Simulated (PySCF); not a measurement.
# NMR shielding calculation, with input and output: C5H12O

System: C5H12O (s-BuOMe), SMILES CC[C@H](C)OC.
Method: GIAO wB97X-D/pcSseg-1 NMR shielding, non-relativistic, IEF-PCM acetone (PySCF 2.14.0).

The geometry comes from this level: GFN2-xTB. Figures and captions count atoms from 1; the log counts them from 0 in places.

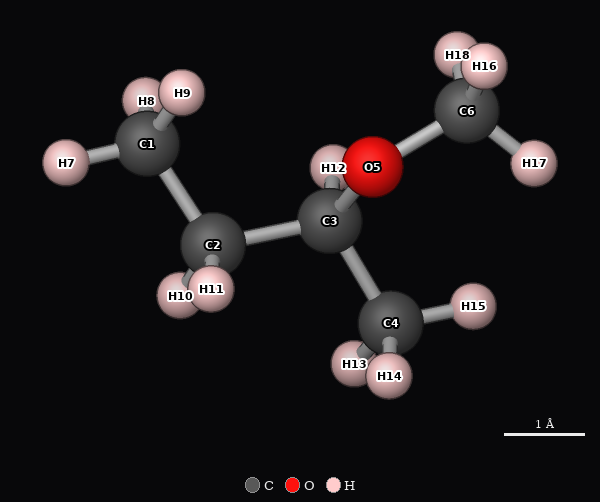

The input geometry (ball-and-stick view, seen at a tilt; atoms are numbered from 1 in the order of the input). Bond lengths as drawn: C–C 1.52 to 1.53 Å, C–H 1.09 to 1.10 Å and C–O 1.40 to 1.42 Å.

Key numbers

- outcome: converged
- total energy: −272.855429 hartree
- HOMO: −9.19 eV
- LUMO: 3.53 eV
- dipole moment: 1.74 D
- isotropic shielding, C: 104.9 to 173.8 ppm
- isotropic shielding, O: 302.2 ppm
- isotropic shielding, H: 27.9 to 31.1 ppm
- hardware: 1 CPU thread, shared host
- wall time: 32 s
- peak memory: 0.89 GiB

Input file
```
{"job": {"xc": "wB97X-D", "basis": "pcSseg-1", "solvent": "acetone", "kind": "nmr", "pop": true}, "charge": 0, "multiplicity": 1}
C      2.106980     0.847169    -0.205131
C      1.301985    -0.433651    -0.385205
C     -0.102500    -0.315228     0.214286
C     -0.822319    -1.666644     0.191177
O     -0.790787     0.666124    -0.544331
C     -1.926862     1.205648     0.073080
H      3.078802     0.756824    -0.684322
H      2.260885     1.056904     0.851650
H      1.573249     1.681907    -0.651103
H      1.819044    -1.269364     0.089224
H      1.195195    -0.650972    -1.448695
H     -0.022789     0.030889     1.259871
H     -0.253343    -2.399682     0.756279
H     -0.923697    -2.009497    -0.835580
H     -1.813055    -1.587859     0.632177
H     -2.266665     2.017956    -0.567426
H     -2.734738     0.471482     0.174401
H     -1.688143     1.604311     1.067991
```

The first line tells a small driver script what to run in PySCF; the rest is the geometry in Å.

Launched with:
```bash
OMP_NUM_THREADS=1 python <driver script> task.json out
```

What the program printed
```
coarse grid: 13960 points
cycle   1  E = -272.7409723205  dE =  6.612e-01  |g| = 5.822e-01  |ddm| = 3.399e+00
cycle   2  E = -272.7390385804  dE =  1.934e-03  |g| = 6.364e-01  |ddm| = 7.551e-01
cycle   3  E = -272.8058501713  dE = -6.681e-02  |g| = 5.102e-02  |ddm| = 3.978e-01
cycle   4  E = -272.8063194880  dE = -4.693e-04  |g| = 2.032e-02  |ddm| = 4.201e-02
cycle   5  E = -272.8064158586  dE = -9.637e-05  |g| = 3.125e-03  |ddm| = 1.747e-02
cycle   6  E = -272.8064183909  dE = -2.532e-06  |g| = 4.447e-04  |ddm| = 3.359e-03
final grid: 131712 points
cycle   7  E = -272.8554210907  dE = -2.394e-04  |g| = 5.666e-03  |ddm| = 4.127e-02
cycle   8  E = -272.8554239862  dE = -2.896e-06  |g| = 5.431e-03  |ddm| = 8.228e-03
cycle   9  E = -272.8554287156  dE = -4.729e-06  |g| = 7.838e-04  |ddm| = 3.280e-03
cycle  10  E = -272.8554288658  dE = -1.503e-07  |g| = 2.080e-04  |ddm| = 1.221e-03
cycle  11  E = -272.8554288776  dE = -1.174e-08  |g| = 5.100e-05  |ddm| = 2.627e-04
cycle  12  E = -272.8554288786  dE = -9.734e-10  |g| = 1.086e-05  |ddm| = 1.106e-04
```

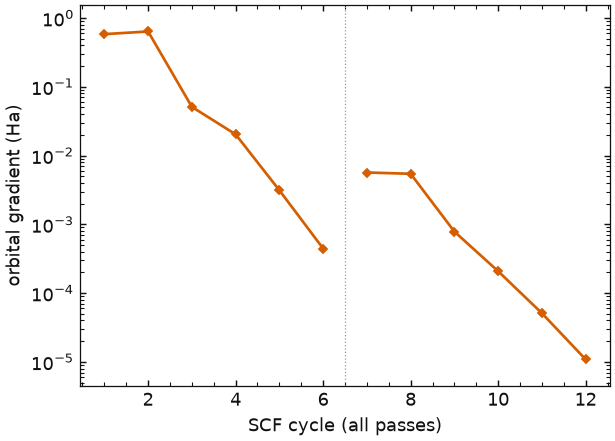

Convergence of the self-consistent field: orbital gradient against the SCF cycle. The dotted line marks the change from a coarse to the final integration grid. The first 6 cycles use a coarse grid, the final grid takes over at cycle 7, and the field converges after 12 cycles in all.

```
converged SCF energy = -272.8554288786

GIAO shielding tensors (ppm)
atom      isotropic    diamagn.    paramagn.     s11        s22        s33       span
  0 C      173.783     246.809     -73.026    159.821    173.863    187.665     27.844
  1 C      152.198     248.980     -96.782    137.783    146.076    172.736     34.954
  2 C      104.865     246.508    -141.643     84.059     87.791    142.745     58.686
  3 C      166.819     248.648     -81.829    146.904    165.171    188.382     41.477
  4 O      302.204     401.221     -99.017    262.234    284.878    359.500     97.266
  5 C      128.097     244.302    -116.205     92.352    108.204    183.734     91.382
  6 H       30.819      28.366       2.453     26.082     27.995     38.378     12.296
  7 H       31.027      30.348       0.679     26.874     28.892     37.315     10.441
  8 H       30.499      31.213      -0.714     25.359     30.754     35.383     10.024
  9 H       30.460      31.909      -1.448     25.112     30.578     35.691     10.579
 10 H       30.547      32.473      -1.926     26.720     30.293     34.628      7.908
 11 H       28.760      34.220      -5.460     26.748     28.306     31.225      4.477
 12 H       30.946      30.656       0.289     26.719     28.819     37.299     10.581
 13 H       31.058      31.075      -0.017     27.678     28.982     36.515      8.837
 14 H       29.939      30.943      -1.004     24.970     29.048     35.798     10.827
 15 H       27.916      28.996      -1.080     23.796     25.365     34.588     10.792
 16 H       28.014      29.981      -1.967     23.513     26.214     34.315     10.802
 17 H       28.621      30.218      -1.597     24.543     26.346     34.975     10.432
```

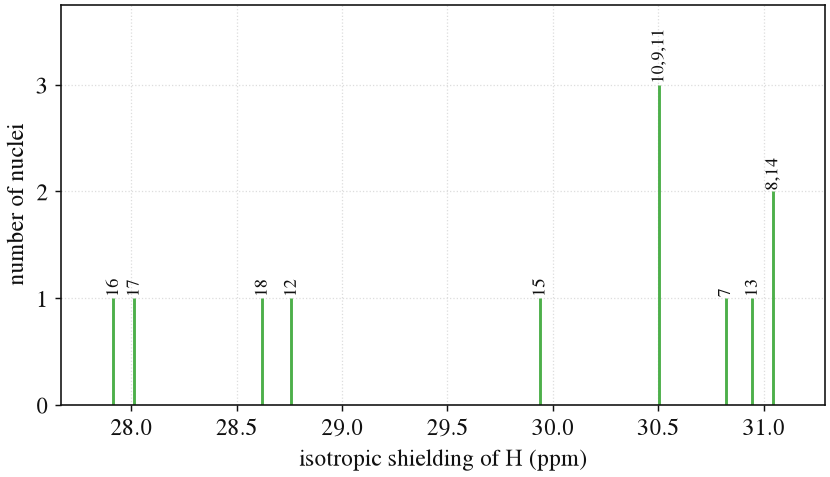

Isotropic shieldings of the hydrogen nuclei in this fixed geometry, labelled by atom number; shielding grows to the right, so chemical shift grows to the left. The least shielded is H16 (27.9 ppm), the most shielded H14 (31.1 ppm).

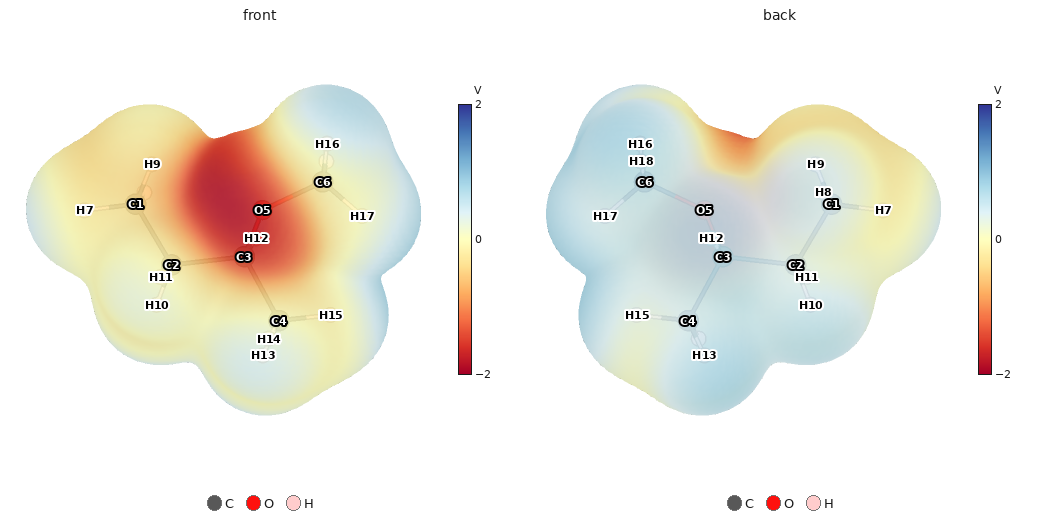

The molecular electrostatic potential painted on the density surface at 0.002 e/bohr³, seen at a tilt and from behind; red is negative and blue positive. Its dipole moment is 1.74 D.

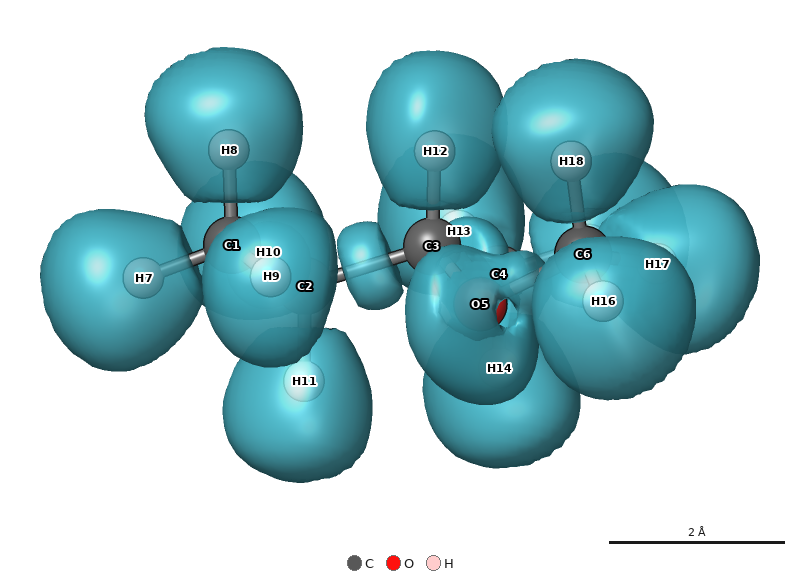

Isosurface of the ELF at 0.75 (cyan), seen from the side. Only the valence region is drawn (cores and ρ < 0.01 e/Å³ removed). Values along the shortest contacts: C–O (1.40 Å): the ELF peaks at about 0.90 between the atoms (a polar covalent bond). C–C (1.52 Å): the ELF peaks at about 0.95 between the atoms (localised, shared-pair bonding).

Hardware: one thread of Intel Xeon Platinum 8375C. The machine was shared with other jobs.
